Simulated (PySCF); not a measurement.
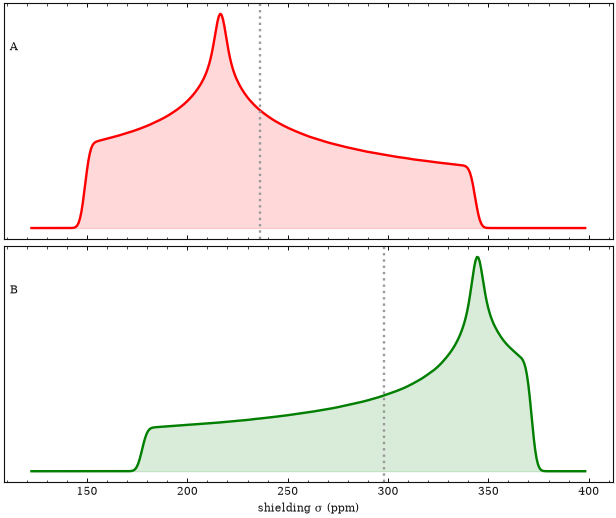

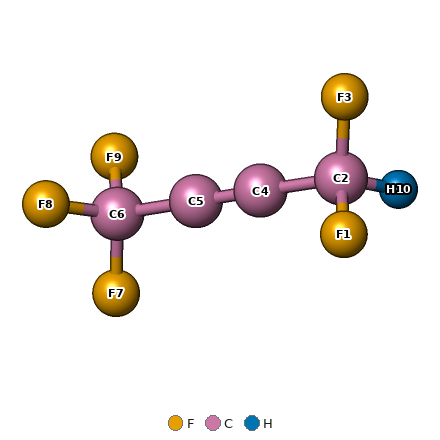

Static powder patterns (¹⁹F) from GIAO shielding tensors of C₄HF₅, SMILES FC(F)C#CC(F)(F)F, WP04/pcSseg-2 in PySCF 2.14.0, at a PBE0-D3(BJ)/def2-SVP geometry (no frequency check); absolute shielding, one fixed geometry of the isolated molecule without any motion, no dipolar terms. The dotted line is the isotropic value; skew is 3(σiso − σ22)/span.

Question: The panels belong to F3 and F9. Which is which?

Answer: panel A: F9, σ11, σ22, σ33 = 149, 217, 343 ppm, isotropic 236, span 194 ppm, skew 0.31; panel B: F3, σ11, σ22, σ33 = 177, 345, 372 ppm, isotropic 298, span 194 ppm, skew −0.72.

The WP04/pcSseg-2 NMR shielding run behind this (10 atoms in its input) needed 92 s (wall time) on one thread of Arm Neoverse V1, with a peak memory of 1.4 GiB. The host was shared with other jobs, which can slow a run.
